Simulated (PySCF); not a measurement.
Geometry relaxation, with input and output: C$_{7}$H$_{16}$N$_{2}$Si (part 2 of 2)

Continued. System: C$_{7}$H$_{16}$N$_{2}$Si. Method: PBE0-D3(BJ)/def2-SVP geometry optimisation, gas phase (PySCF 2.14.0). 

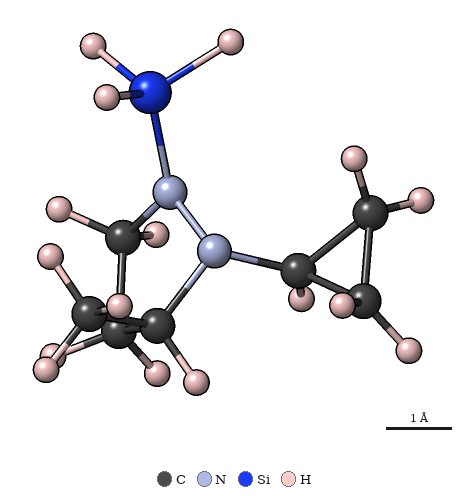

Fig. 1: The geometry at step 12 of the log (ball-and-stick view, seen on its broad side).

### Trajectory as extended XYZ, continued
```
26
Properties=species:S:1:pos:R:3:forces:R:3 step=7 energy=-18351.12927
C     0.2117    2.0745    1.2192    0.0345  -0.0172   0.0249
C    -0.0486    1.3690   -0.1004   -0.0042   0.0003  -0.0009
C     1.1882    1.3778   -1.0325   -0.0027   0.0037   0.0047
C     1.7822   -0.0374   -0.8757    0.0140  -0.0034   0.0017
N     0.9328   -0.6689    0.1228   -0.0024   0.0075  -0.0107
Si    1.3566   -1.5359    1.5627    0.0061  -0.0054   0.0050
N    -0.3371   -0.0565    0.1155    0.0075   0.0172  -0.0012
C    -1.2076   -0.6165   -0.8799   -0.0049  -0.0050   0.0130
C    -2.6791   -0.5255   -0.6179    0.0073   0.0134   0.0200
C    -1.9720   -1.8452   -0.5115   -0.0181  -0.0086  -0.0198
H    -0.6621    1.9951    1.8815   -0.0010  -0.0025   0.0001
H     0.4344    3.1398    1.0548   -0.0011   0.0019   0.0010
H     1.0729    1.6237    1.7379   -0.0280   0.0138  -0.0185
H    -0.9249    1.8217   -0.5887    0.0031   0.0037   0.0001
H     1.8996    2.1616   -0.7345    0.0023   0.0031  -0.0098
H     0.9068    1.5749   -2.0770   -0.0075  -0.0078   0.0048
H     2.8316   -0.0305   -0.5431   -0.0137   0.0025   0.0042
H     1.7545   -0.5796   -1.8393    0.0091  -0.0008  -0.0021
H     2.7742   -1.9792    1.3842   -0.0010  -0.0003   0.0002
H     0.4899   -2.7376    1.7559   -0.0010  -0.0011  -0.0029
H     1.2559   -0.7140    2.8135   -0.0019  -0.0014  -0.0029
H    -0.8824   -0.5300   -1.9291    0.0023  -0.0051   0.0060
H    -2.9745   -0.0410    0.3165    0.0016  -0.0058  -0.0137
H    -3.3486   -0.3474   -1.4630   -0.0020  -0.0052  -0.0013
H    -2.1417   -2.5961   -1.2868    0.0014  -0.0049   0.0026
H    -1.8003   -2.2476    0.4894    0.0003   0.0074  -0.0046
26
Properties=species:S:1:pos:R:3:forces:R:3 step=8 energy=-18351.12969
C     0.2178    2.0708    1.2238    0.0594  -0.0122   0.0415
C    -0.0486    1.3693   -0.0962   -0.0175  -0.0076  -0.0024
C     1.1837    1.3781   -1.0333    0.0047   0.0110  -0.0015
C     1.7845   -0.0338   -0.8721   -0.0004   0.0005  -0.0018
N     0.9324   -0.6687    0.1222   -0.0072   0.0014  -0.0065
Si    1.3549   -1.5400    1.5595   -0.0006  -0.0188   0.0079
N    -0.3379   -0.0565    0.1167    0.0127   0.0128  -0.0056
C    -1.2083   -0.6139   -0.8807   -0.0124   0.0127   0.0086
C    -2.6803   -0.5229   -0.6209    0.0023   0.0085   0.0235
C    -1.9743   -1.8430   -0.5173   -0.0006  -0.0163  -0.0160
H    -0.6533    1.9930    1.8898   -0.0050   0.0008  -0.0046
H     0.4456    3.1354    1.0611   -0.0131   0.0017   0.0004
H     1.0795    1.6169    1.7394   -0.0318   0.0093  -0.0242
H    -0.9270    1.8239   -0.5792    0.0073   0.0061  -0.0033
H     1.8937    2.1667   -0.7443   -0.0006   0.0032  -0.0069
H     0.8958    1.5683   -2.0773   -0.0078  -0.0102   0.0015
H     2.8315   -0.0205   -0.5328   -0.0074   0.0040   0.0070
H     1.7664   -0.5769   -1.8352    0.0072   0.0008  -0.0036
H     2.7741   -1.9796    1.3836   -0.0006   0.0037   0.0007
H     0.4918   -2.7458    1.7452   -0.0010   0.0006  -0.0019
H     1.2463   -0.7236    2.8130    0.0011   0.0005  -0.0008
H    -0.8829   -0.5222   -1.9292    0.0071  -0.0153  -0.0004
H    -2.9770   -0.0421    0.3148   -0.0003  -0.0014  -0.0060
H    -3.3503   -0.3431   -1.4653    0.0067   0.0003  -0.0057
H    -2.1416   -2.5931   -1.2940   -0.0030   0.0001   0.0008
H    -1.8039   -2.2473    0.4831    0.0007   0.0036  -0.0006
26
Properties=species:S:1:pos:R:3:forces:R:3 step=9 energy=-18351.13030
C     0.2394    2.0576    1.2406    0.0803   0.0037   0.0503
C    -0.0493    1.3711   -0.0820   -0.0434  -0.0248   0.0010
C     1.1665    1.3828   -1.0373    0.0257   0.0119  -0.0044
C     1.7924   -0.0166   -0.8598   -0.0107  -0.0048  -0.0042
N     0.9330   -0.6674    0.1193   -0.0166   0.0200  -0.0060
Si    1.3431   -1.5610    1.5465   -0.0054  -0.0357  -0.0025
N    -0.3384   -0.0563    0.1194    0.0080   0.0013  -0.0163
C    -1.2067   -0.6066   -0.8844   -0.0343   0.0573   0.0132
C    -2.6795   -0.5121   -0.6301   -0.0199  -0.0123   0.0142
C    -1.9787   -1.8349   -0.5316    0.0321  -0.0291  -0.0076
H    -0.6224    1.9808    1.9187   -0.0108   0.0075  -0.0120
H     0.4781    3.1210    1.0851   -0.0369  -0.0001  -0.0013
H     1.1034    1.5931    1.7414   -0.0153  -0.0091  -0.0192
H    -0.9342    1.8322   -0.5467    0.0120   0.0098  -0.0060
H     1.8691    2.1890   -0.7806   -0.0057   0.0008   0.0005
H     0.8552    1.5465   -2.0789   -0.0080  -0.0163  -0.0060
H     2.8305    0.0206   -0.4971    0.0152   0.0080   0.0121
H     1.8089   -0.5614   -1.8220    0.0020   0.0023  -0.0012
H     2.7680   -1.9872    1.3838    0.0030   0.0093   0.0026
H     0.4900   -2.7792    1.6979    0.0000   0.0057   0.0005
H     1.2050   -0.7677    2.8111    0.0064   0.0052   0.0025
H    -0.8792   -0.5048   -1.9310    0.0185  -0.0338  -0.0110
H    -2.9792   -0.0391    0.3079   -0.0028   0.0122   0.0156
H    -3.3489   -0.3255   -1.4737    0.0230   0.0042  -0.0148
H    -2.1406   -2.5840   -1.3104   -0.0174   0.0135  -0.0060
H    -1.8130   -2.2417    0.4682    0.0007  -0.0066   0.0060
26
Properties=species:S:1:pos:R:3:forces:R:3 step=10 energy=-18351.13006
C     0.2656    2.0375    1.2631    0.0614   0.0174   0.0332
C    -0.0511    1.3715   -0.0636   -0.0522  -0.0244  -0.0010
C     1.1457    1.3877   -1.0399    0.0373   0.0121  -0.0082
C     1.8051    0.0068   -0.8394   -0.0393   0.0107  -0.0131
N     0.9330   -0.6653    0.1153   -0.0150  -0.0118   0.0069
Si    1.3339   -1.5877    1.5269   -0.0164  -0.0425  -0.0078
N    -0.3407   -0.0572    0.1222    0.0217  -0.0094  -0.0254
C    -1.2073   -0.5976   -0.8889   -0.0336   0.0771  -0.0034
C    -2.6810   -0.4948   -0.6444   -0.0345  -0.0277   0.0076
C    -1.9903   -1.8231   -0.5501    0.0606  -0.0281   0.0145
H    -0.5855    1.9587    1.9543   -0.0106   0.0089  -0.0114
H     0.5122    3.1005    1.1179   -0.0441   0.0007  -0.0007
H     1.1326    1.5589    1.7429    0.0096  -0.0206  -0.0041
H    -0.9425    1.8419   -0.5059    0.0141   0.0160  -0.0088
H     1.8351    2.2167   -0.8234   -0.0083   0.0002   0.0056
H     0.8073    1.5138   -2.0783   -0.0095  -0.0153  -0.0095
H     2.8289    0.0767   -0.4425    0.0251   0.0117   0.0182
H     1.8709   -0.5383   -1.7992   -0.0011   0.0032   0.0007
H     2.7671   -1.9907    1.3776    0.0032   0.0118   0.0028
H     0.4981   -2.8224    1.6368   -0.0010   0.0062   0.0040
H     1.1610   -0.8241    2.8049    0.0108   0.0068   0.0080
H    -0.8735   -0.4902   -1.9327    0.0216  -0.0400  -0.0153
H    -2.9855   -0.0283    0.2949   -0.0030   0.0193   0.0277
H    -3.3441   -0.2981   -1.4906    0.0300   0.0075  -0.0176
H    -2.1491   -2.5691   -1.3325   -0.0241   0.0236  -0.0134
H    -1.8336   -2.2348    0.4491   -0.0028  -0.0135   0.0108
26
Properties=species:S:1:pos:R:3:forces:R:3 step=11 energy=-18351.13048
C     0.2736    2.0280    1.2733    0.0166   0.0164   0.0048
C    -0.0529    1.3715   -0.0565   -0.0282  -0.0200   0.0054
C     1.1374    1.3922   -1.0396    0.0279   0.0033  -0.0044
C     1.8136    0.0216   -0.8276   -0.0275   0.0101  -0.0133
N     0.9350   -0.6645    0.1122   -0.0151  -0.0109   0.0067
Si    1.3303   -1.6052    1.5138   -0.0125  -0.0231  -0.0096
N    -0.3398   -0.0584    0.1214    0.0091  -0.0075  -0.0197
C    -1.2060   -0.5958   -0.8912   -0.0199   0.0527  -0.0082
C    -2.6796   -0.4844   -0.6521   -0.0313  -0.0257  -0.0017
C    -1.9971   -1.8168   -0.5529    0.0510  -0.0165   0.0251
H    -0.5735    1.9422    1.9687   -0.0048   0.0036  -0.0043
H     0.5139    3.0931    1.1342   -0.0281   0.0011   0.0002
H     1.1443    1.5469    1.7425    0.0231  -0.0181   0.0070
H    -0.9462    1.8456   -0.4906    0.0101   0.0114  -0.0050
H     1.8178    2.2325   -0.8391   -0.0055   0.0000   0.0031
H     0.7889    1.4996   -2.0769   -0.0076  -0.0095  -0.0062
H     2.8290    0.1086   -0.4119    0.0186   0.0094   0.0142
H     1.9057   -0.5214   -1.7862    0.0017   0.0024   0.0022
H     2.7672   -1.9965    1.3701    0.0020   0.0066   0.0014
H     0.5011   -2.8460    1.6015   -0.0011   0.0052   0.0036
H     1.1440   -0.8583    2.7999    0.0087   0.0043   0.0073
H    -0.8665   -0.4968   -1.9342    0.0153  -0.0245  -0.0100
H    -2.9860   -0.0138    0.2848    0.0003   0.0157   0.0201
H    -3.3360   -0.2849   -1.5028    0.0198   0.0057  -0.0112
H    -2.1589   -2.5629   -1.3346   -0.0189   0.0209  -0.0135
H    -1.8469   -2.2271    0.4480   -0.0036  -0.0131   0.0059
26
Properties=species:S:1:pos:R:3:forces:R:3 step=12 energy=-18351.13080
C     0.2781    2.0189    1.2830   -0.0298   0.0033  -0.0209
C    -0.0550    1.3711   -0.0504    0.0085  -0.0022   0.0094
C     1.1314    1.3969   -1.0379    0.0011  -0.0059   0.0030
C     1.8232    0.0370   -0.8129   -0.0018   0.0093  -0.0017
N     0.9357   -0.6639    0.1091   -0.0001  -0.0177  -0.0009
Si    1.3262   -1.6222    1.5005   -0.0019   0.0090  -0.0016
N    -0.3396   -0.0593    0.1186   -0.0041   0.0011  -0.0036
C    -1.2055   -0.5928   -0.8955    0.0025  -0.0043  -0.0120
C    -2.6787   -0.4763   -0.6580   -0.0097  -0.0085  -0.0059
C    -2.0009   -1.8117   -0.5576    0.0121   0.0049   0.0218
H    -0.5658    1.9224    1.9808    0.0051  -0.0074   0.0052
H     0.5051    3.0875    1.1506    0.0025   0.0011   0.0015
H     1.1544    1.5381    1.7424    0.0169   0.0016   0.0089
H    -0.9486    1.8495   -0.4787    0.0012   0.0058  -0.0006
H     1.8016    2.2481   -0.8505    0.0004   0.0013  -0.0040
H     0.7754    1.4851   -2.0747   -0.0036   0.0008   0.0019
H     2.8288    0.1418   -0.3756   -0.0024   0.0009   0.0036
H     1.9443   -0.5032   -1.7697    0.0056   0.0002   0.0023
H     2.7659   -2.0041    1.3590   -0.0007  -0.0031  -0.0012
H     0.5005   -2.8661    1.5702   -0.0024   0.0017   0.0011
H     1.1343   -0.8902    2.7949    0.0030  -0.0012   0.0019
H    -0.8606   -0.5037   -1.9380    0.0025   0.0049   0.0023
H    -2.9848   -0.0013    0.2775    0.0050   0.0024  -0.0021
H    -3.3280   -0.2733   -1.5132   -0.0035  -0.0010   0.0020
H    -2.1698   -2.5530   -1.3422   -0.0022   0.0066  -0.0072
H    -1.8551   -2.2258    0.4427   -0.0043  -0.0037  -0.0032
26
Properties=species:S:1:pos:R:3:forces:R:3 step=13 energy=-18351.13028
C     0.2880    2.0100    1.2933   -0.0203  -0.0029  -0.0133
C    -0.0563    1.3714   -0.0417    0.0060   0.0027   0.0005
C     1.1218    1.3998   -1.0376    0.0048  -0.0112   0.0076
C     1.8301    0.0510   -0.7992    0.0029   0.0148   0.0060
N     0.9356   -0.6632    0.1071    0.0017  -0.0178  -0.0188
Si    1.3194   -1.6368    1.4898    0.0021   0.0125   0.0022
N    -0.3404   -0.0597    0.1180   -0.0107   0.0061   0.0102
C    -1.2048   -0.5873   -0.9003    0.0034  -0.0144  -0.0072
C    -2.6783   -0.4706   -0.6642   -0.0023  -0.0023  -0.0043
C    -2.0019   -1.8071   -0.5690    0.0010   0.0052   0.0138
H    -0.5498    1.9076    1.9977    0.0045  -0.0083   0.0047
H     0.5121    3.0799    1.1663    0.0036   0.0012   0.0009
H     1.1690    1.5275    1.7426    0.0067   0.0072   0.0033
H    -0.9522    1.8543   -0.4602    0.0007   0.0026  -0.0018
H     1.7830    2.2620   -0.8693    0.0048  -0.0006  -0.0023
H     0.7548    1.4681   -2.0721   -0.0022   0.0012   0.0025
H     2.8251    0.1733   -0.3417   -0.0038   0.0020   0.0000
H     1.9798   -0.4873   -1.7528    0.0017  -0.0012   0.0024
H     2.7611   -2.0131    1.3535   -0.0012  -0.0038  -0.0015
H     0.4972   -2.8840    1.5405   -0.0031   0.0021  -0.0002
H     1.1170   -0.9199    2.7911    0.0032  -0.0007   0.0007
H    -0.8572   -0.4949   -1.9416   -0.0010   0.0072   0.0052
H    -2.9848    0.0012    0.2730    0.0049  -0.0003  -0.0055
H    -3.3257   -0.2627   -1.5196   -0.0063  -0.0021   0.0034
H    -2.1716   -2.5431   -1.3584    0.0016   0.0024  -0.0041
H    -1.8586   -2.2272    0.4291   -0.0028  -0.0016  -0.0044
26
Properties=species:S:1:pos:R:3:forces:R:3 step=14 energy=-18351.13063
C     0.2816    2.0148    1.2880   -0.0192  -0.0027  -0.0124
C    -0.0559    1.3711   -0.0462    0.0082   0.0013   0.0034
C     1.1270    1.3987   -1.0373    0.0012  -0.0079   0.0057
C     1.8270    0.0442   -0.8056    0.0040   0.0109   0.0048
N     0.9357   -0.6637    0.1081    0.0010  -0.0145  -0.0129
Si    1.3226   -1.6293    1.4955    0.0013   0.0112   0.0020
N    -0.3399   -0.0597    0.1178   -0.0099   0.0045   0.0061
C    -1.2048   -0.5902   -0.8985    0.0031  -0.0131  -0.0072
C    -2.6782   -0.4743   -0.6612   -0.0020  -0.0021  -0.0044
C    -2.0004   -1.8099   -0.5638    0.0012   0.0051   0.0127
H    -0.5589    1.9134    1.9893    0.0043  -0.0077   0.0046
H     0.5049    3.0845    1.1585    0.0035   0.0009   0.0009
H     1.1616    1.5349    1.7424    0.0066   0.0064   0.0030
H    -0.9505    1.8516   -0.4703    0.0009   0.0031  -0.0008
H     1.7925    2.2553   -0.8585    0.0029   0.0004  -0.0040
H     0.7660    1.4775   -2.0731   -0.0022   0.0005   0.0025
H     2.8272    0.1579   -0.3577   -0.0044   0.0010   0.0007
H     1.9628   -0.4950   -1.7609    0.0036  -0.0001   0.0017
H     2.7627   -2.0105    1.3555   -0.0011  -0.0036  -0.0014
H     0.4968   -2.8734    1.5571   -0.0028   0.0018   0.0001
H     1.1281   -0.9040    2.7934    0.0027  -0.0009   0.0006
H    -0.8585   -0.4995   -1.9404   -0.0003   0.0072   0.0042
H    -2.9841   -0.0007    0.2752    0.0044  -0.0003  -0.0050
H    -3.3268   -0.2691   -1.5164   -0.0059  -0.0018   0.0032
H    -2.1703   -2.5477   -1.3515    0.0015   0.0022  -0.0038
H    -1.8557   -2.2278    0.4350   -0.0026  -0.0016  -0.0041
26
Properties=species:S:1:pos:R:3:forces:R:3 step=15 energy=-18351.13074
C     0.2788    2.0136    1.2895    0.0004  -0.0060   0.0038
C    -0.0569    1.3708   -0.0453    0.0061   0.0032  -0.0020
C     1.1268    1.3999   -1.0353   -0.0037  -0.0029   0.0043
C     1.8294    0.0476   -0.8013    0.0060   0.0082   0.0095
N     0.9355   -0.6639    0.1075    0.0051  -0.0139  -0.0181
Si    1.3217   -1.6302    1.4945    0.0009   0.0078   0.0077
N    -0.3403   -0.0602    0.1164   -0.0101   0.0062   0.0085
C    -1.2041   -0.5899   -0.9012    0.0019  -0.0146  -0.0003
C    -2.6778   -0.4761   -0.6632    0.0071   0.0050  -0.0021
C    -1.9984   -1.8110   -0.5682   -0.0088   0.0040  -0.0022
H    -0.5597    1.9056    1.9923    0.0020  -0.0053   0.0022
H     0.4957    3.0849    1.1617    0.0013   0.0008   0.0004
H     1.1629    1.5390    1.7425   -0.0056   0.0081  -0.0052
H    -0.9513    1.8515   -0.4696    0.0016   0.0006  -0.0010
H     1.7905    2.2582   -0.8573    0.0012   0.0007  -0.0041
H     0.7659    1.4767   -2.0713   -0.0005  -0.0004   0.0020
H     2.8268    0.1647   -0.3479   -0.0050  -0.0004  -0.0006
H     1.9724   -0.4907   -1.7559    0.0028   0.0006  -0.0005
H     2.7599   -2.0172    1.3514   -0.0013  -0.0031  -0.0013
H     0.4905   -2.8706    1.5576   -0.0026   0.0017  -0.0001
H     1.1336   -0.9049    2.7935    0.0024   0.0000  -0.0006
H    -0.8571   -0.4974   -1.9427   -0.0021   0.0069   0.0027
H    -2.9827   -0.0030    0.2738    0.0019  -0.0027  -0.0047
H    -3.3272   -0.2704   -1.5177   -0.0058  -0.0020   0.0032
H    -2.1690   -2.5455   -1.3588    0.0050  -0.0034   0.0010
H    -1.8536   -2.2324    0.4292   -0.0002   0.0010  -0.0024
26
Properties=species:S:1:pos:R:3:forces:R:3 step=16 energy=-18351.13079
C     0.2767    2.0120    1.2914    0.0140  -0.0038   0.0122
C    -0.0579    1.3703   -0.0440    0.0001   0.0028  -0.0052
C     1.1260    1.4010   -1.0335   -0.0012   0.0011   0.0034
C     1.8311    0.0505   -0.7979    0.0017   0.0071   0.0107
N     0.9355   -0.6641    0.1071    0.0054  -0.0134  -0.0211
Si    1.3207   -1.6295    1.4951   -0.0008   0.0027   0.0085
N    -0.3407   -0.0609    0.1157   -0.0078   0.0026   0.0074
C    -1.2032   -0.5897   -0.9039    0.0001  -0.0060   0.0048
C    -2.6772   -0.4783   -0.6659    0.0086   0.0061  -0.0013
C    -1.9960   -1.8124   -0.5740   -0.0093   0.0003  -0.0108
H    -0.5595    1.8982    1.9959   -0.0006  -0.0018  -0.0008
H     0.4889    3.0846    1.1654   -0.0040   0.0002   0.0001
H     1.1642    1.5416    1.7424   -0.0082   0.0045  -0.0075
H    -0.9525    1.8510   -0.4681    0.0020   0.0011  -0.0009
H     1.7882    2.2607   -0.8566   -0.0001   0.0009  -0.0028
H     0.7649    1.4762   -2.0696   -0.0005  -0.0025   0.0005
H     2.8263    0.1704   -0.3404   -0.0015  -0.0002   0.0008
H     1.9798   -0.4871   -1.7520    0.0010   0.0012  -0.0010
H     2.7568   -2.0232    1.3497   -0.0007  -0.0017  -0.0008
H     0.4839   -2.8659    1.5607   -0.0022   0.0021   0.0002
H     1.1386   -0.9025    2.7941    0.0030   0.0011  -0.0005
H    -0.8557   -0.4932   -1.9447   -0.0021   0.0022  -0.0004
H    -2.9818   -0.0074    0.2722   -0.0011  -0.0023  -0.0001
H    -3.3278   -0.2717   -1.5192   -0.0018  -0.0010   0.0009
H    -2.1654   -2.5443   -1.3673    0.0043  -0.0046   0.0033
H    -1.8513   -2.2371    0.4218    0.0017   0.0013   0.0005
```

### Results in brief

```json
{"quantity": "outcome", "value": "converged"}
{"quantity": "total energy", "value": "−674.391623 hartree"}
{"quantity": "dipole moment", "value": "1.87 D"}
{"quantity": "point group", "value": "C1"}
{"quantity": "hardware", "value": "1 CPU thread, shared host"}
{"quantity": "wall time", "value": "10 min"}
{"quantity": "peak memory", "value": "1 GiB"}
```

Hardware: one thread of Arm Neoverse V1. The machine was shared with other jobs.
